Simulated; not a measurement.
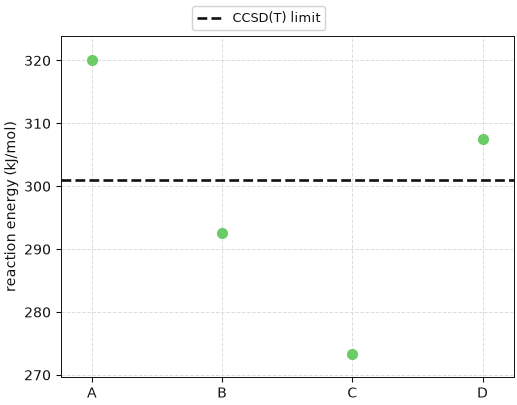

Electronic reaction energy of BSiNH₅OCl (NBO[SiH2]Cl) → BNH₄O (NBO) + SiHCl ([SiH]Cl) [singlet] (SMILES in brackets) at several levels (functionals in def2-TZVPP unless a basis is named), isolated molecules at PBE0-D4 triple-zeta geometries, minima by their frequencies, no zero-point or thermal terms. The line is frozen-core CCSD(T) at the basis limit (MP2 extrapolated from triple and quadruple zeta, plus CCSD(T) less MP2 in a smaller set). No dispersion term is added to PBE. The distance of SCS-MP2/def2-TZVPP to the limit includes basis error. The limit lies 4.9 kJ/mol from CCSD(T)/def2-TZVPP, so the line itself is uncertain by a part of that.

### The letters stand for MP2/def2-limit, PBE, SCS-MP2/def2-TZVPP and ωB97M-V. Which is which?

A: MP2/def2-limit (320.1 kJ/mol); B: ωB97M-V (292.6 kJ/mol); C: PBE (273.4 kJ/mol); D: SCS-MP2/def2-TZVPP (307.5 kJ/mol).

Note: one conformer of each flexible molecule.
